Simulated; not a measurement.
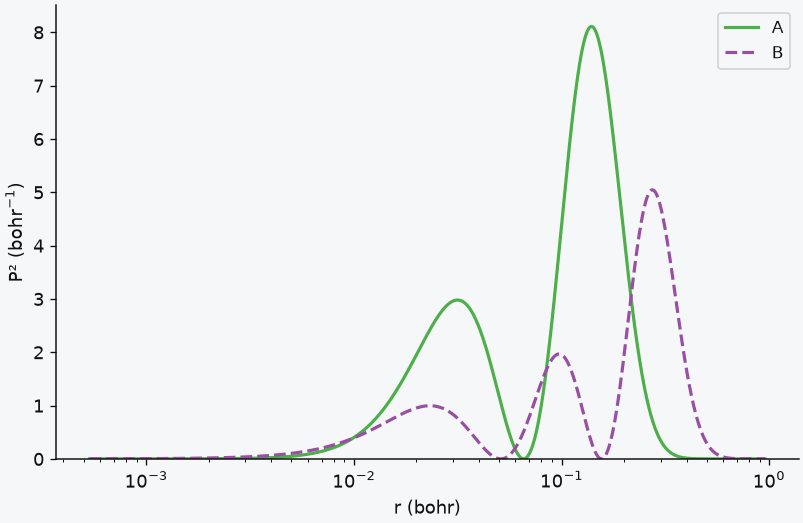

System: Pu⁵⁷⁺ (Z = 94, 37 electrons), configuration [Kr] 4d1 (4d3/2: 1). Level of theory: Dirac Kohn-Sham, BLYP, spin-unpolarised, spherical densities, finite nucleus. Computed with the in-house radial solver.

```
Z 94
configuration [Kr] 4d1
relativity Dirac
functional b88,lyp
spin unpolarised
j_filling energy
nucleus finite rms 5.8948 fm
c 137.035999084
```

The plot shows the radial probability densities P² (large components) of 3p3/2 and 4p1/2.

Which curve belongs to which orbital?

Answer. A is 3p3/2; B is 4p1/2. 3p3/2: outer maximum at 0.139 bohr, ⟨r⟩ = 0.150 bohr, 1 node, eigenvalue −7559 eV; 4p1/2: outer maximum at 0.274 bohr, ⟨r⟩ = 0.277 bohr, 2 nodes, eigenvalue −4070 eV.

The run behind this took 0.1 s (wall time) on one thread (processor not recorded).
